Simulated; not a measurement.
## Electronic structure of H6NOSi···H2P in real space

The calculation's input:

```
crystal:
  periodic: [false, false, false]
  atoms:
    - {symbol: Si, position_ang: [-0.802119, 0.077047, 0.413233]}
    - {symbol: O, position_ang: [0.229391, -1.441062, 0.546174]}
    - {symbol: H, position_ang: [-1.715823, -0.041528, -0.749083]}
    - {symbol: H, position_ang: [-1.660642, -0.374761, 1.561085]}
    - {symbol: N, position_ang: [-0.212196, 1.528072, 1.046949]}
    - {symbol: H, position_ang: [0.726711, -1.180640, -0.361830]}
    - {symbol: P, position_ang: [0.960359, 0.390750, -1.568703]}
    - {symbol: H, position_ang: [-0.229307, -2.293691, 0.572368]}
    - {symbol: H, position_ang: [0.378267, 2.159415, 0.533841]}
    - {symbol: H, position_ang: [-0.521696, 1.869033, 1.941112]}
    - {symbol: H, position_ang: [0.575918, -0.561246, -2.549287]}
    - {symbol: H, position_ang: [2.271136, -0.131490, -1.385759]}
basis:
  gaussian: {orbitals: def2-TZVPP}
hamiltonian: {xc: pbe0, dispersion: d4}
output: {orbitals: {seedname: orbitals}}
```

Launched as:

```sh
dft run in.yaml --threads 4 --pin off --events-out ev --progress --plain --max-ram 9574MiB
```

A transition-state structure; geometry: PBE0-D4/def2-TZVP.

Computed with an electronic-structure code, RKS PBE0-D4/def2-TZVPP.

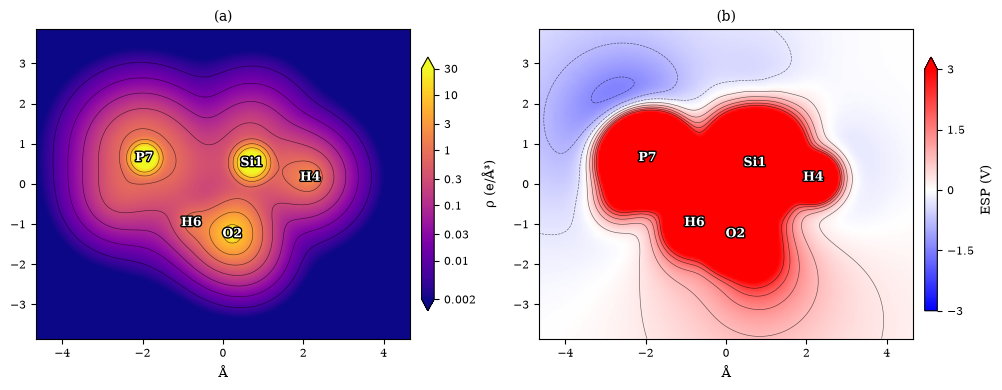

Figure 1. (a) total electron density; (b) molecular electrostatic potential on the plane of atoms O2, Si1 and H4.

Q: What does the map show?

A:
- The plane passes through Si, O, H and P nuclei.
- P7···H6 (2.00 Å): the density falls to about 0.38 e/Å³ on the way.
- Si–O (1.84 Å): ρ at the midpoint is about 0.76 e/Å³.
- Si–H (1.50 Å): ρ is about 0.8 e/Å³ halfway.
- Outside the dense part of the complex the potential is most negative (−1.5 V) near P7.

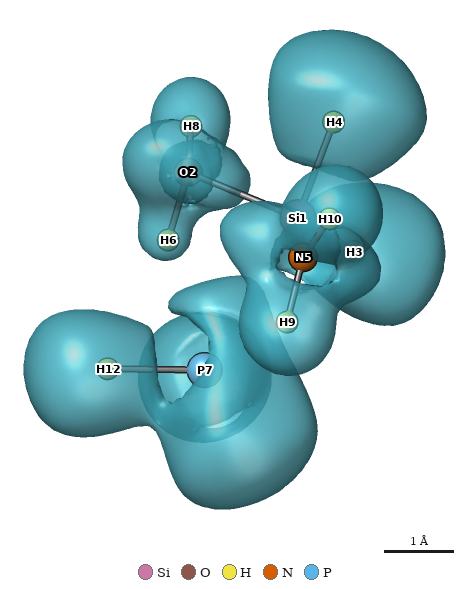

Figure 2. Isosurface of the electron localisation function at 0.75 (cyan), seen at an oblique angle. Core shells and regions of very low density are left out.

Q: What do the ELF domains correspond to?

A: The ELF exceeds this value in two regions around hydrogen nuclei, one joined region spread over several atoms (H, N), in which their bonds and any lone pairs are merged, one joined region spread over several atoms (H, O), in which their bonds and any lone pairs are merged and one joined region spread over several atoms (H, P), in which their bonds and any lone pairs are merged. Along the contacts the grid gives the following. P7···H6 (2.00 Å): the ELF climbs to about 0.90 towards the hydrogen, whose own shell it is. Si–N (1.69 Å): the ELF peaks at about 0.90 between the atoms, as expected for a polar covalent bond.

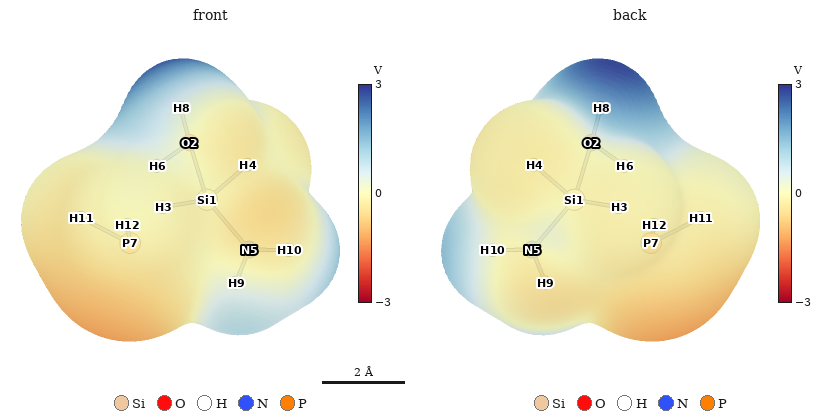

Figure 3. The electrostatic potential painted on the density surface at 0.001 e/bohr³, seen from the front and from behind; red is negative and blue positive.

Q: Where is the surface potential most negative and most positive?

A: The most negative region (about −1.2 V) lies over P7, the most positive (about +2.8 V) over H8.

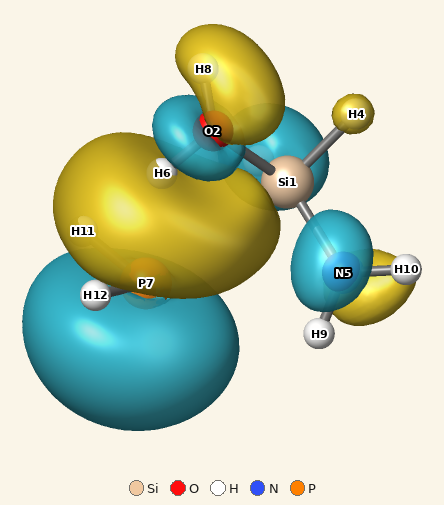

Figure 4. The HOMO at ±0.06 Å⁻³ᐟ² (yellow and cyan are the two phases), seen across its widest extent.

Q: Where does this orbital lie, and at what energy?

A: By Hirshfeld shares it lies mainly on P7 (about 65 %), O2 (about 10 %), Si1 (about 5 %) and H6 (about 5 %). Its energy is −5.89 eV.

Run time: the PBE0-D4/def2-TZVPP run behind this (12 atoms in its input) needed 3.2 s on 4 threads of Arm Neoverse V1. The host was shared, so the time is rough. The program was a development build.
